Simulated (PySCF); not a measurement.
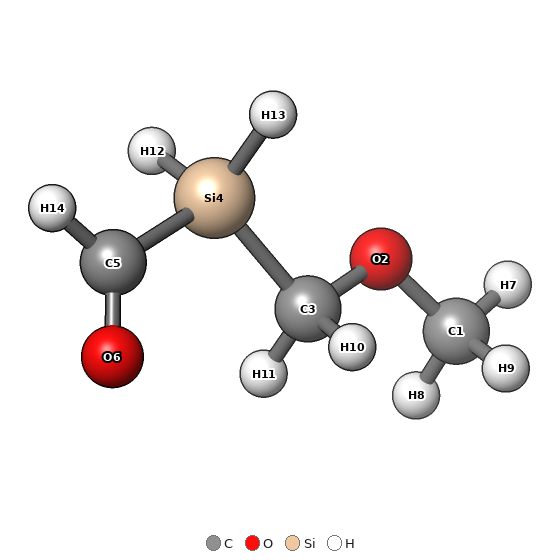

Structure of C₃H₈O₂Si, SMILES COC[SiH2]C=O.

Kohn-Sham orbital energies near the frontier, PBE0/def2-SVPD with PySCF, at a GFN2-xTB geometry (no frequency check), isolated molecule; empty levels in grey, levels within 0.03 eV side by side.

Where do the frontier orbitals lie?

HOMO at −7.04 eV, LUMO at −1.58 eV, 5.47 eV apart.

On which atoms do HOMO and LUMO mostly sit?

HOMO: O6 50 %, C5 21 %, Si4 12 %. LUMO: C5 42 %, O6 35 %, Si4 11 % (Löwdin shares).

List the levels with the atoms that carry most of them (a dash for levels above zero or within 0.03 eV of another, where shares mean little).

```tsv
orbital	energy (eV)	Löwdin shares
LUMO+1	0.33	–
LUMO	−1.58	C5 42 %, O6 35 %, Si4 11 %
HOMO	−7.04	O6 50 %, C5 21 %, Si4 12 %
HOMO−1	−7.75	O2 61 %, C1 10 %, C3 10 %
HOMO−2	−8.90	O2 31 %, C3 26 %, Si4 15 %
```

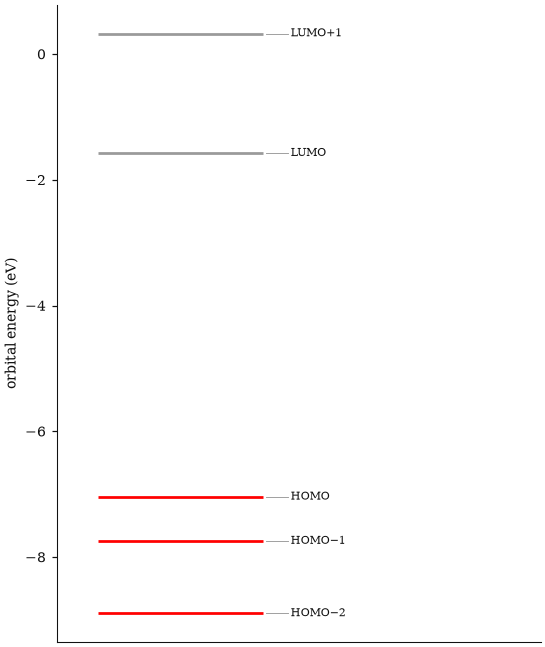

Note: the tight-binding geometry is rougher than a DFT one and adds to the error; one conformer of a flexible molecule; empty levels above zero depend strongly on the basis.

Timing: the TDDFT PBE0/def2-SVPD run behind this (14 atoms in its input) needed 38 s of wall time on one thread of Arm Neoverse N1, with a peak memory of 0.79 GiB. The host was shared, so the time is rough.
